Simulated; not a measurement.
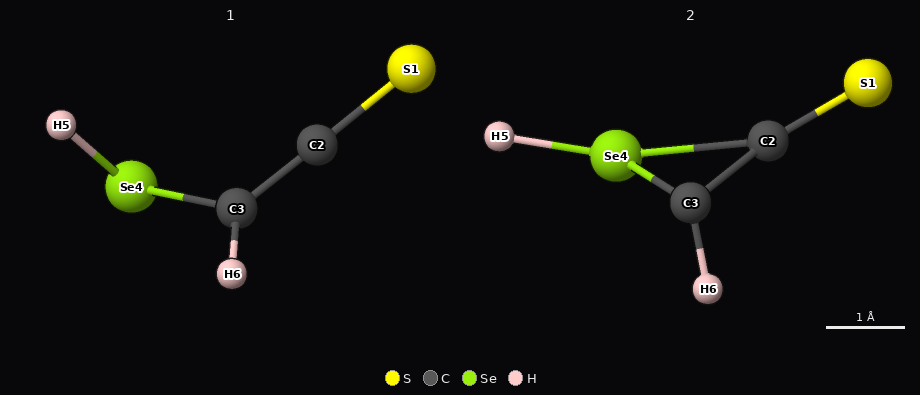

Two geometries of C2H2SSe, drawn at one scale. One is the start of a relaxation, the other its converged end. The picture is a ball-and-stick view, seen at a tilt.

Theory: RKS r2SCANh-D4/def2-SVP. Settings: no spin polarisation; force threshold 0.02 eV/Å; at most 50 steps.

Q: Which one is relaxed?

A: Structure 1 is the relaxed one. The run was meant to prepare an end point of a later path (hydrogen shift) calculation, from a guessed geometry; whether the relaxed structure still is that end point isn't judged here. The largest move after the best rigid fit is that of Se4, 0.74 Å. Largest moves by element: Se 0.74 Å, H 0.57 Å, C 0.50 Å, S 0.23 Å. Near-neighbour distances that change, for instance: C2–Se4 2.032 → 2.764 Å, S1–Se4 3.413 → 4.091 Å, C3–Se4 1.701 → 1.912 Å, C2–C3 1.472 → 1.315 Å. Among the angles between lasting bonds that change: C2–C3–Se4 79.3° → 116.6°, C3–Se4–H5 133.3° → 96.3°, S1–C2–C3 147.4° → 179.0°. After 10 geometry steps the energy has fallen by 94.4 kcal/mol. Largest force component: 9.7 eV/Å at the start, 0.013 eV/Å at the end.

Time and hardware: the r2SCANh-D4/def2-SVP relaxation behind this (6 atoms in its input) took 41 s of wall time on 2 threads of Arm Neoverse V2, with a peak memory of 0.2 GiB. The host was shared with other jobs. The program was a development build.
